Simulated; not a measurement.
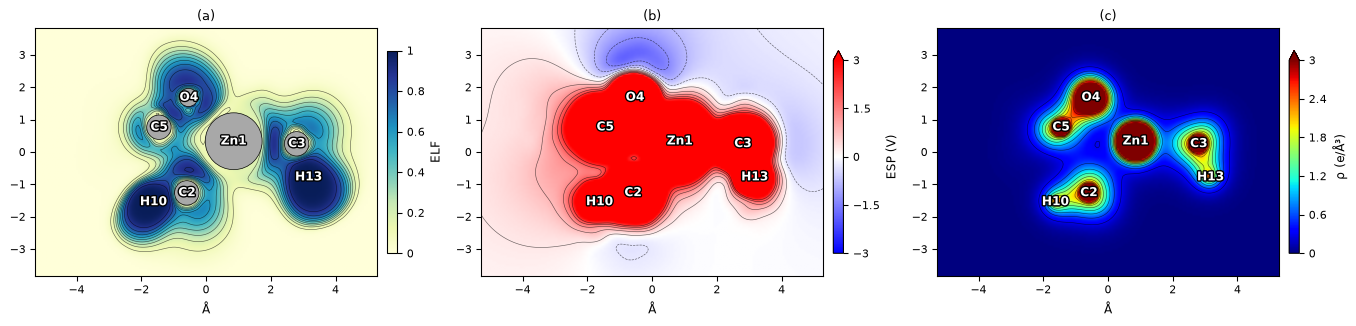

Figure. C5H12OZn. (a) ELF; (b) molecular electrostatic potential; (c) electron density on the plane of atoms C3, Zn1 and O4. Grey discs cover the atomic cores in the ELF map.

A transition-state structure; geometry: PBE0-D4/def2-TZVP.

These are results of an electronic-structure code, RKS PBE0-D4/def2-TZVPP, not measurements.

```xyz
19

Zn   -0.9268    0.2935   -1.0330
C    -0.3014   -1.3354    0.2318
C    -2.2859    0.3414   -2.4255
O     0.3495    1.5060   -0.2093
C     0.7757    0.5584    0.5639
C     0.4214    0.6815    2.0219
C     2.1510    0.0250    0.2612
H    -1.3128   -1.4921    0.6283
H    -0.1568   -1.9895   -0.6384
H     0.3885   -1.6853    0.9934
H    -1.8546    0.6973   -3.3638
H    -3.0916    1.0241   -2.1459
H    -2.7138   -0.6489   -2.5928
H     0.7016   -0.1929    2.6082
H    -0.6411    0.8875    2.1481
H     0.9742    1.5486    2.4015
H     2.4226   -0.8366    0.8702
H     2.2485   -0.2228   -0.7955
H     2.8519    0.8401    0.4757
```

Q: What do the fields say about this system?

A:
- The section cuts through Zn, C, O and H sites.
- C–O (1.30 Å): ρ at the midpoint is about 2.8 e/Å³; the ELF peaks at about 0.85 between the atoms (a polar covalent bond).
- Zn–O (1.94 Å): the density is about 0.59 e/Å³ at the midpoint; the ELF peaks at about 0.80 in the valence shell of O, 0.6 Å from its nucleus, and is about 0.15 at the midpoint.
- C–Zn (1.95 Å): the density is about 0.76 e/Å³ at the midpoint; the ELF peaks at about 0.90 in the valence shell of C, 0.7 Å from its nucleus, and is about 0.40 at the midpoint.
- C–H (1.09 Å): ρ is about 2 e/Å³ halfway; the ELF climbs to about 1 towards the hydrogen, as it does in any bond to H (a covalent bond by its length).
- C–Zn (2.16 Å): the density is about 0.45 e/Å³ at the midpoint; the ELF peaks at about 0.80 in the valence shell of C, 0.7 Å from its nucleus, and is about 0.30 at the midpoint.
- The ELF also peaks beside O4, away from the bonds: lone-pair regions.
- Outside the dense part of the molecule the potential is most negative (−1.8 V) near O4.

Run time: the PBE0-D4/def2-TZVPP run behind this (19 atoms in its input) took 13 s of wall time on one NVIDIA H100 GPU, with 5 threads of AMD EPYC 7R13. The command was `dft run in.yaml --threads 5 --pin off --events-out ev --progress --plain --max-ram 66560MiB --backend cuda --devices 0, --max-vram 37GiB`. The host and GPU were shared, so the time is rough. The program was a development build.
